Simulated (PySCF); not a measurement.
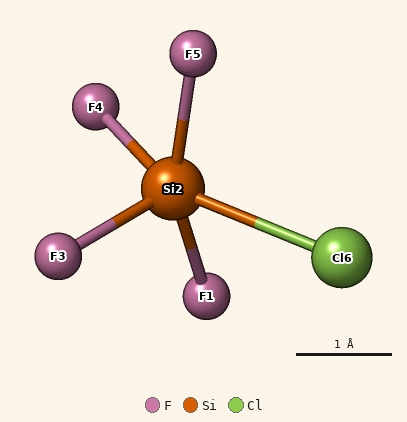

Figure 1. The structure as given in the input (ball-and-stick view, seen at a tilt; atoms are numbered from 1 in the order of the input). Bond lengths as drawn: Cl–Si 2.20 Å and F–Si 1.63 to 1.66 Å.

# Two runs on SiClF4

System: SiClF4, charge −1, SMILES F[Si-](F)(F)(F)Cl.
Method of run 1: GIAO B3LYP/pcSseg-1 NMR shielding, non-relativistic, IEF-PCM acetonitrile (PySCF 2.14.0).

The geometry comes from this level: PBE0-D3(BJ)/def2-SVP. Text and figures count atoms from 1; the logs count them from 0 in places.

## Input file, run 1
```
{"job": {"kind": "nmr", "xc": "B3LYP", "basis": "pcSseg-1", "solvent": "acetonitrile", "pop": false}, "charge": -1, "multiplicity": 1}
F     -0.138928    -1.650428    -0.120340
Si    -0.008851    -0.013679     0.097259
F      1.603085     0.222095     0.016477
F     -0.267440    -0.260962     1.722789
F     -0.585200     1.526908     0.291842
Cl    -0.602666     0.176066    -2.008027
```

The first line tells a small driver script what to run in PySCF; the rest is the geometry in Å.

Command:
```bash
OMP_NUM_THREADS=1 python <driver script> task.json out
```

Hardware: 1 CPU thread, shared host.

## Output (run 1)
```
coarse grid: 7592 points
cycle   1  E = -1149.2557992416  dE =  3.211e-01  |g| = 1.123e+00  |ddm| = 2.317e+00
cycle   2  E = -1149.0548560636  dE =  2.009e-01  |g| = 1.670e+00  |ddm| = 1.542e+00
cycle   3  E = -1149.4480266015  dE = -3.932e-01  |g| = 7.152e-02  |ddm| = 8.999e-01
cycle   4  E = -1149.4490496518  dE = -1.023e-03  |g| = 3.165e-02  |ddm| = 9.829e-02
cycle   5  E = -1149.4491900394  dE = -1.404e-04  |g| = 1.003e-02  |ddm| = 2.222e-02
cycle   6  E = -1149.4492046096  dE = -1.457e-05  |g| = 2.537e-03  |ddm| = 6.391e-03
cycle   7  E = -1149.4492054983  dE = -8.887e-07  |g| = 4.534e-04  |ddm| = 1.613e-03
final grid: 70088 points
cycle   8  E = -1149.4904477403  dE = -1.014e-05  |g| = 2.042e-03  |ddm| = 7.335e-03
cycle   9  E = -1149.4904475070  dE =  2.333e-07  |g| = 2.500e-03  |ddm| = 2.745e-03
cycle  10  E = -1149.4904483673  dE = -8.603e-07  |g| = 2.429e-04  |ddm| = 1.417e-03
cycle  11  E = -1149.4904483760  dE = -8.748e-09  |g| = 1.113e-04  |ddm| = 2.756e-04
cycle  12  E = -1149.4904483780  dE = -1.992e-09  |g| = 2.055e-05  |ddm| = 9.205e-05
cycle  13  E = -1149.4904483781  dE = -4.957e-11  |g| = 1.121e-05  |ddm| = 1.758e-05
converged SCF energy = -1149.4904483781

GIAO shielding tensors (ppm)
atom      isotropic    diamagn.    paramagn.     s11        s22        s33       span
  0 F      257.037     474.840    -217.803    171.531    235.663    363.916    192.385
  1 Si     456.182     870.437    -414.254    430.537    435.449    502.561     72.024
  2 F      324.746     472.072    -147.325    277.072    285.937    411.231    134.159
  3 F      306.753     474.379    -167.625    247.226    275.034    398.001    150.774
  4 F      256.988     474.838    -217.850    171.447    235.621    363.895    192.448
  5 Cl     874.986    1149.419    -274.433    710.798    832.875   1081.285    370.487
```

The input of run 2 differs as follows (lines with − go, lines with + come):
```diff
-F     -0.138928    -1.650428    -0.120340
-Si    -0.008851    -0.013679     0.097259
-F      1.603085     0.222095     0.016477
-F     -0.267440    -0.260962     1.722789
-F     -0.585200     1.526908     0.291842
-Cl    -0.602666     0.176066    -2.008027
+F      0.255739    -1.637767    -0.173046
+Si     0.043227    -0.003253     0.070273
+F      1.677066     0.216503     0.136655
+F     -0.746109    -0.297574     1.488589
+F     -0.201380     1.634929     0.250762
+Cl    -1.025421     0.089151    -1.794808
```

Predict how the results change.

With the same method and basis, run 2 lies 2.3 kcal/mol lower. The HOMO goes from −7.77 to −8.01 eV. The LUMO goes from 0.77 to 1.44 eV. Of all shieldings, the largest change is that of F3, by −13.3 ppm. The SCF takes 12 iterations against 13.

## Output (run 2)
```
coarse grid: 7592 points
cycle   1  E = -1149.2595501527  dE =  3.238e-01  |g| = 1.129e+00  |ddm| = 2.312e+00
cycle   2  E = -1149.0567455136  dE =  2.028e-01  |g| = 1.678e+00  |ddm| = 1.548e+00
cycle   3  E = -1149.4522193764  dE = -3.955e-01  |g| = 6.070e-02  |ddm| = 9.102e-01
cycle   4  E = -1149.4529633600  dE = -7.440e-04  |g| = 2.724e-02  |ddm| = 8.925e-02
cycle   5  E = -1149.4530845396  dE = -1.212e-04  |g| = 4.901e-03  |ddm| = 2.273e-02
cycle   6  E = -1149.4530881613  dE = -3.622e-06  |g| = 2.587e-03  |ddm| = 4.482e-03
final grid: 70088 points
cycle   7  E = -1149.4941103443  dE = -8.896e-06  |g| = 4.125e-03  |ddm| = 7.173e-03
cycle   8  E = -1149.4941074628  dE =  2.882e-06  |g| = 6.194e-03  |ddm| = 4.768e-03
cycle   9  E = -1149.4941126204  dE = -5.158e-06  |g| = 3.410e-04  |ddm| = 2.873e-03
cycle  10  E = -1149.4941126374  dE = -1.707e-08  |g| = 1.213e-04  |ddm| = 3.196e-04
cycle  11  E = -1149.4941126393  dE = -1.921e-09  |g| = 3.272e-05  |ddm| = 7.730e-05
cycle  12  E = -1149.4941126395  dE = -1.614e-10  |g| = 8.093e-06  |ddm| = 2.586e-05
converged SCF energy = -1149.4941126395

GIAO shielding tensors (ppm)
atom      isotropic    diamagn.    paramagn.     s11        s22        s33       span
  0 F      270.139     475.596    -205.457    205.030    232.636    372.750    167.720
  1 Si     456.052     870.398    -414.346    401.792    477.906    488.459     86.667
  2 F      311.439     472.713    -161.274    268.913    269.583    395.821    126.908
  3 F      311.739     472.707    -160.967    269.327    269.761    396.130    126.803
  4 F      270.145     475.595    -205.450    205.031    232.642    372.761    167.730
  5 Cl     882.705    1149.189    -266.484    726.077    846.507   1075.532    349.455
```

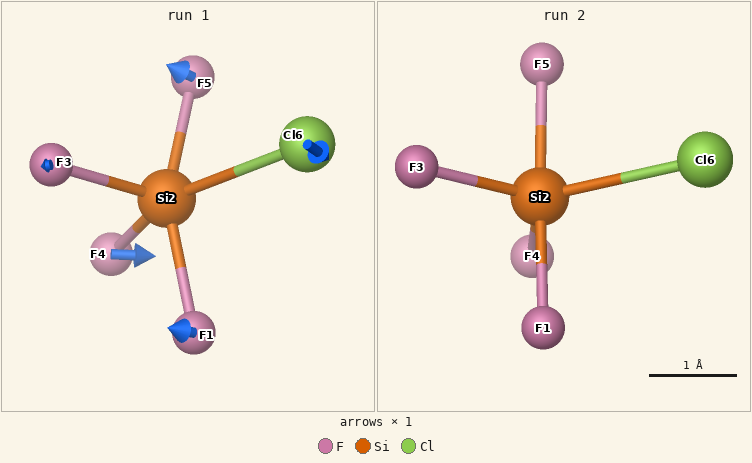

Figure 2. The two input geometries at one scale (ball-and-stick view, seen at a tilt). The blue arrows on the first give the shifts of the atoms after the best rigid fit, at true length. The largest move after the best rigid fit is that of F4, 0.52 Å. By element the largest moves are F 0.52 Å, Cl 0.50 Å, Si 0.06 Å. Among the contacts that change: Si2–Cl6 2.196 → 2.152 Å, Si2–F3 1.631 → 1.650 Å, Si2–F4 1.664 → 1.650 Å, F1–Si2 1.656 → 1.666 Å.

## The two runs side by side

| quantity | run 1 | run 2 |
| --- | --- | --- |
| outcome | converged | converged |
| total energy (hartree) | −1149.490448 | −1149.494113 |
| HOMO (eV) | −7.77 | −8.01 |
| LUMO (eV) | 0.77 | 1.44 |
| shielding of F1 (ppm) | 257.0 | 270.1 |
| shielding of Si2 (ppm) | 456.2 | 456.1 |
| shielding of F3 (ppm) | 324.7 | 311.4 |
| shielding of F4 (ppm) | 306.8 | 311.7 |
| shielding of F5 (ppm) | 257.0 | 270.1 |
| shielding of Cl6 (ppm) | 875.0 | 882.7 |
| SCF iterations | 13 | 12 |
| basis functions | 116 | 116 |
| wall time (shared host) | 6.8 s | 6.7 s |

Hardware for the timed runs behind this: one thread of Arm Neoverse V1. The machines were shared with other jobs.
